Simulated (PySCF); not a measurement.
Single-point calculation, with input and output: C3HN (part 1 of 2)

The run: single-point calculation of C3HN, SMILES C#CC#N. Method and program: NEVPT2/6-31G*, RHF (PySCF 2.14.0).

The geometry comes from this level: PBE0-D4/def2-TZVP.

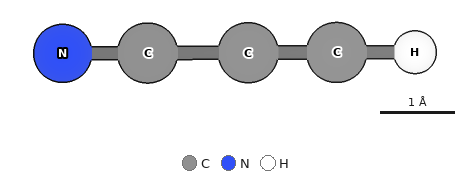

Figure 1. The structure (ball-and-stick view, seen on its broad side). Bond lengths as drawn: C–C 1.20 to 1.37 Å, C–H 1.07 Å and C–N 1.15 Å.

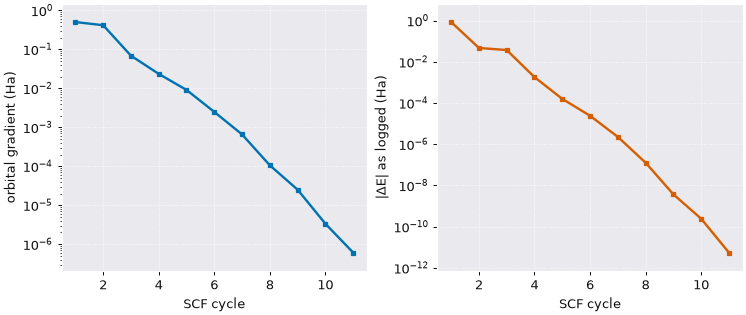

Figure 2. Convergence of the self-consistent field: orbital gradient and size of the energy change against the SCF cycle. The residual falls at every step.

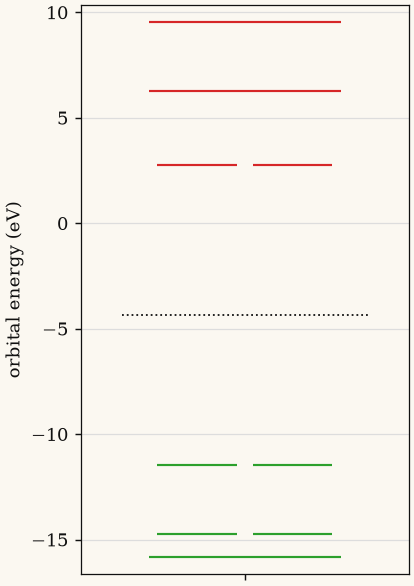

Figure 3. Orbital energies near the frontier (SCF reference); the dotted line parts filled from empty levels, and levels within 0.02 eV of each other stand side by side. Highest filled −11.48 eV, lowest empty 2.74 eV, 14.22 eV apart.

The input that produced these results follows, with the program's output.

The input (calc.py)
```python
import numpy
from pyscf import gto, scf, mp, mcscf, mrpt

molecule = gto.Mole()
molecule.atom = '''
C   -0.137800   1.253000   0.148800
C   -0.000300   0.068900   0.002100
C    0.157500  -1.280600  -0.165000
N    0.291100  -2.418400  -0.305600
H   -0.260600   2.303500   0.278300
'''
molecule.max_memory = 1860
molecule.verbose = 4
molecule.basis = '6-31g*'
molecule.charge = 0
molecule.build()

calc0 = molecule.RHF()
calc0.conv_tol = 1e-10
calc0.kernel()
if not calc0.converged:
    calc0 = calc0.newton().run(calc0.mo_coeff, calc0.mo_occ)

pt = mp.MP2(scf.addons.convert_to_uhf(calc0)).run()
noons, natorbs = mcscf.addons.make_natural_orbitals(pt)
print('natural occupations', numpy.round(noons[:40], 4))
cas = mcscf.CASSCF(calc0, 8, 8)
cas.fix_spin_(ss=0.0)
cas.natorb = True
cas.kernel(natorbs)
e_pt2 = mrpt.NEVPT(cas).kernel()
e_tot = cas.e_tot + e_pt2
print(f'total energy: {e_tot:.8f} hartree')
```

Launched with:
```bash
OMP_NUM_THREADS=1 python calc.py
```

What the program printed
```
PySCF version 2.14.0

[INPUT] num. atoms = 5
[INPUT] num. electrons = 26
[INPUT] charge = 0
[INPUT] spin (= nelec alpha-beta = 2S) = 0
[INPUT] symmetry False subgroup None
[INPUT] Mole.unit = angstrom
[INPUT] Symbol           X                Y                Z      unit          X                Y                Z       unit  Magmom
[INPUT]  1 C     -0.137800000000   1.253000000000   0.148800000000 AA   -0.260404259965   2.367826834080   0.281191247335 Bohr   0.0
[INPUT]  2 C     -0.000300000000   0.068900000000   0.002100000000 AA   -0.000566917837   0.130202129983   0.003968424862 Bohr   0.0
[INPUT]  3 C      0.157500000000  -1.280600000000  -0.165000000000 AA    0.297631864619  -2.419983275118  -0.311804810553 Bohr   0.0
[INPUT]  4 N      0.291100000000  -2.418400000000  -0.305600000000 AA    0.550099274861  -4.570113659648  -0.577500303667 Bohr   0.0
[INPUT]  5 H     -0.260600000000   2.303500000000   0.278300000000 AA   -0.492462628062   4.352984127936   0.525910780466 Bohr   0.0

nuclear repulsion = 77.2500151174695
number of shells = 26
number of NR pGTOs = 112
number of NR cGTOs = 58
basis = 6-31g*
ecp = {}

******** <class 'pyscf.scf.hf.RHF'> ********
method = RHF
initial guess = minao
damping factor = 0
level_shift factor = 0
DIIS = <class 'pyscf.scf.diis.CDIIS'>
diis_start_cycle = 1
diis_space = 8
diis_damp = 0
SCF conv_tol = 1e-10
SCF conv_tol_grad = None
SCF max_cycles = 50
direct_scf = True
direct_scf_tol = 1e-13
Set gradient conv threshold to 1e-05
Initial guess from minao.
init E= -169.308851404997
  HOMO = -0.298169024363327  LUMO = 0.0138977207256547  gap/eV = 8.49177
cycle= 1 E= -168.460936241281  delta_E= 0.848  |g|= 0.503  |ddm|= 3.03
  HOMO = -0.435843959442404  LUMO = 0.059444999159926  gap/eV = 13.47750
cycle= 2 E= -168.507596925444  delta_E= -0.0467  |g|= 0.417  |ddm|= 1.37
  HOMO = -0.42661990805614  LUMO = 0.0886107871611767  gap/eV = 14.02014
cycle= 3 E= -168.54479943652  delta_E= -0.0372  |g|= 0.0689  |ddm|= 0.667
  HOMO = -0.418684666027907  LUMO = 0.10214515639545  gap/eV = 14.17250
cycle= 4 E= -168.546599254716  delta_E= -0.0018  |g|= 0.0235  |ddm|= 0.163
  HOMO = -0.421398618805659  LUMO = 0.100786183881222  gap/eV = 14.20937
cycle= 5 E= -168.546758738689  delta_E= -0.000159  |g|= 0.00911  |ddm|= 0.0531
  HOMO = -0.422100399913793  LUMO = 0.100178212439119  gap/eV = 14.21192
cycle= 6 E= -168.546782763926  delta_E= -2.4e-05  |g|= 0.00249  |ddm|= 0.021
  HOMO = -0.421802069451561  LUMO = 0.100506093665751  gap/eV = 14.21273
cycle= 7 E= -168.546785034707  delta_E= -2.27e-06  |g|= 0.000657  |ddm|= 0.00842
  HOMO = -0.421784790472162  LUMO = 0.100527313333753  gap/eV = 14.21284
cycle= 8 E= -168.546785162094  delta_E= -1.27e-07  |g|= 0.000106  |ddm|= 0.00182
  HOMO = -0.421798665934514  LUMO = 0.100514723361974  gap/eV = 14.21287
cycle= 9 E= -168.546785165796  delta_E= -3.7e-09  |g|= 2.51e-05  |ddm|= 0.000236
  HOMO = -0.421792679568728  LUMO = 0.100516411097534  gap/eV = 14.21275
cycle= 10 E= -168.54678516604  delta_E= -2.43e-10  |g|= 3.36e-06  |ddm|= 7.93e-05
  HOMO = -0.421792888281864  LUMO = 0.100515793795333  gap/eV = 14.21274
cycle= 11 E= -168.546785166045  delta_E= -5.51e-12  |g|= 6.1e-07  |ddm|= 9.7e-06
  HOMO = -0.421792843041078  LUMO = 0.100515797453767  gap/eV = 14.21274
Extra cycle  E= -168.546785166046  delta_E= -5.68e-13  |g|= 3.85e-07  |ddm|= 1.68e-06
converged SCF energy = -168.546785166046

******** <class 'pyscf.mp.ump2.UMP2'> ********
nocc = (np.int64(13), np.int64(13)), nmo = (58, 58)
E(UMP2) = -169.078362424928  E_corr = -0.531577258882015
E(SCS-UMP2) = -169.061769426533  E_corr = -0.51498426048695
E_corr(same-spin) = -0.14181744250554
E_corr(oppo-spin) = -0.389759816376475
natural occupations [1.9999e+00 1.9998e+00 1.9998e+00 1.9998e+00 1.9840e+00 1.9810e+00
 1.9742e+00 1.9669e+00 1.9611e+00 1.9382e+00 1.9382e+00 1.9201e+00
 1.9201e+00 7.6300e-02 7.6300e-02 4.1300e-02 4.1300e-02 2.7400e-02
 2.0300e-02 1.4600e-02 1.1600e-02 1.0200e-02 8.5000e-03 8.5000e-03
 8.2000e-03 7.1000e-03 7.1000e-03 5.4000e-03 4.5000e-03 4.5000e-03
 4.3000e-03 4.3000e-03 3.7000e-03 3.7000e-03 3.1000e-03 2.8000e-03
 2.8000e-03 1.9000e-03 1.9000e-03 1.9000e-03]

******** <class 'pyscf.mcscf.mc1step.CASSCF'> ********
CAS (4e+4e, 8o), ncore = 9, nvir = 41
max_cycle_macro = 50
max_cycle_micro = 4
conv_tol = 1e-07
conv_tol_grad = None
orbital rotation max_stepsize = 0.02
orbital rotation threshold for CI restart = 0.01
augmented hessian ah_max_cycle = 30
augmented hessian ah_conv_tol = 1e-12
augmented hessian ah_linear dependence = 1e-14
augmented hessian ah_level shift = 1e-08
augmented hessian ah_start_tol = 2.5
augmented hessian ah_start_cycle = 3
augmented hessian ah_grad_trust_region = 3
kf_trust_region = 3
kf_interval = 4
ci_response_space = 4
ci_grad_trust_region = 3
with_dep4 0
natorb = True
canonicalization = True
sorting_mo_energy = False
ao2mo_level = 2
internal_rotation = False
******** <class 'pyscf.fci.addons.SpinPenaltyFCISolver'> ********
max. cycles = 50
conv_tol = 1e-08
davidson only = True
linear dependence = 1e-12
level shift = 0.001
max iter space = 12
nroots = 1
pspace_size = 400
spin = None
CASCI E = -168.694056695245  S^2 = 0.0000000
Set conv_tol_grad to 0.000316228
macro iter   1 ( 12 JK    4 micro), CASSCF E = -168.699598270949  dE = -5.54157570e-03  S^2 = 0.0000000
               |grad[o]|=0.0912  |grad[c]|=0.00542  |ddm|=0.0202  |maxRot[o]|=0.0432
macro iter   2 (  6 JK    2 micro), CASSCF E = -168.699598639219  dE = -3.68269781e-07  S^2 = 0.0000000
               |grad[o]|=0.000925  |grad[c]|=4.42e-05  |ddm|=0.000247  |maxRot[o]|=0.000156
macro iter   3 (  3 JK    1 micro), CASSCF E = -168.699598640202  dE = -9.82822712e-10  S^2 = 0.0000000
               |grad[o]|=4.16e-05  |grad[c]|=2.35e-05  |ddm|=    0  |maxRot[o]|=1.09e-05
1-step CASSCF converged in   3 macro ( 21 JK   7 micro) steps
CASSCF canonicalization
Natural occ [1.9478835  1.94788347 1.92170089 1.92170085 0.08609202 0.08609198
 0.04432366 0.04432363]
Natural orbital (expansion on meta-Lowdin AOs) in CAS space
               #1        #2        #3        #4        #5
0 C 1s          -0.00000  -0.00001  -0.00000   0.00000  -0.00000
0 C 2s          -0.00012  -0.00028  -0.00007   0.00035  -0.00036
0 C 3s           0.00000   0.00001  -0.00000   0.00000   0.00000
0 C 2px          0.19462  -0.38254   0.27896   0.45800  -0.42975
0 C 2py          0.06965  -0.01988   0.08861   0.01808  -0.00417
0 C 2pz         -0.37941  -0.19987  -0.45360   0.28519  -0.37119
0 C 3px         -0.00570   0.01121   0.00200   0.00328   0.01035
0 C 3py         -0.00204   0.00057   0.00063   0.00014   0.00013
0 C 3pz          0.01112   0.00586  -0.00325   0.00205   0.00895
0 C 3dxy        -0.00768   0.01567  -0.00927  -0.01573   0.00631
0 C 3dyz         0.01527   0.00833   0.01527  -0.00991   0.00547
0 C 3dz^2        0.00336   0.00177   0.00336  -0.00211   0.00116
0 C 3dxz        -0.00281   0.00100  -0.00301  -0.00082   0.00011
0 C 3dx2-y2      0.00380  -0.00263   0.00417   0.00245  -0.00083
1 C 1s          -0.00000   0.00000  -0.00000  -0.00000  -0.00000
1 C 2s          -0.00016   0.00019  -0.00013  -0.00013   0.00001
1 C 3s           0.00000   0.00000  -0.00000   0.00001   0.00001
1 C 2px          0.25656  -0.50427   0.22354   0.36702   0.29952
1 C 2py          0.09178  -0.02625   0.07101   0.01447   0.00288
1 C 2pz         -0.50016  -0.26348  -0.36349   0.22854   0.25870
1 C 3px         -0.01072   0.02106   0.00509   0.00836  -0.02810
1 C 3py         -0.00383   0.00108   0.00162   0.00034  -0.00026
1 C 3pz          0.02089   0.01100  -0.00828   0.00521  -0.02427
1 C 3dxy         0.00198  -0.00404   0.01005   0.01706  -0.02426
1 C 3dyz        -0.00394  -0.00215  -0.01656   0.01075  -0.02100
1 C 3dz^2       -0.00087  -0.00045  -0.00364   0.00229  -0.00449
1 C 3dxz         0.00071  -0.00027   0.00326   0.00089  -0.00058
1 C 3dx2-y2     -0.00097   0.00066  -0.00453  -0.00266   0.00303
2 C 1s           0.00000   0.00000   0.00000   0.00000  -0.00000
2 C 2s          -0.00000   0.00023  -0.00001   0.00016  -0.00013
2 C 3s          -0.00000  -0.00001  -0.00000  -0.00000   0.00001
2 C 2px          0.24969  -0.49078  -0.21429  -0.35182   0.34647
2 C 2py          0.08945  -0.02579  -0.06824  -0.01424   0.00361
2 C 2pz         -0.48679  -0.25648   0.34846  -0.21914   0.29932
2 C 3px         -0.01195   0.02350  -0.00093  -0.00153  -0.01779
2 C 3py         -0.00428   0.00124  -0.00030  -0.00006  -0.00019
2 C 3pz          0.02331   0.01228   0.00152  -0.00095  -0.01537
2 C 3dxy        -0.00324   0.00661   0.01601   0.02718   0.02149
2 C 3dyz         0.00645   0.00352  -0.02639   0.01715   0.01862
2 C 3dz^2        0.00141   0.00074  -0.00579   0.00364   0.00398
2 C 3dxz        -0.00120   0.00041   0.00523   0.00138   0.00046
2 C 3dx2-y2      0.00161  -0.00115  -0.00725  -0.00430  -0.00277
3 N 1s          -0.00000  -0.00000  -0.00000  -0.00000  -0.00000
3 N 2s          -0.00001  -0.00000  -0.00001  -0.00005   0.00001
3 N 3s          -0.00000  -0.00000  -0.00000  -0.00001   0.00001
3 N 2px          0.19049  -0.37443  -0.30407  -0.49922  -0.41786
3 N 2py          0.06827  -0.01964  -0.09680  -0.02009  -0.00441
3 N 2pz         -0.37138  -0.19567   0.49444  -0.31093  -0.36100
3 N 3px         -0.00618   0.01215  -0.00371  -0.00610   0.03150
3 N 3py         -0.00221   0.00064  -0.00118  -0.00025   0.00032
3 N 3pz          0.01205   0.00635   0.00604  -0.00380   0.02721
3 N 3dxy         0.01135  -0.02315  -0.01645  -0.02792  -0.01603
3 N 3dyz        -0.02258  -0.01233   0.02711  -0.01761  -0.01389
3 N 3dz^2       -0.00495  -0.00261   0.00595  -0.00374  -0.00297
3 N 3dxz         0.00418  -0.00145  -0.00537  -0.00141  -0.00036
3 N 3dx2-y2     -0.00564   0.00396   0.00745   0.00442   0.00205
4 H 1s          -0.00002  -0.00009  -0.00001   0.00004   0.00018
4 H 2s          -0.00000   0.00001  -0.00000  -0.00001  -0.00001
               #6        #7        #8
0 C 1s           0.00000   0.00000  -0.00000
0 C 2s          -0.00002   0.00021   0.00018
0 C 3s          -0.00000  -0.00000  -0.00000
```

Time and hardware: a run of the PySCF calculation behind this (5 atoms in its input) needed 3.9 s (wall time) on one thread of Arm Neoverse V1. The host was shared with other jobs, which can slow a run.
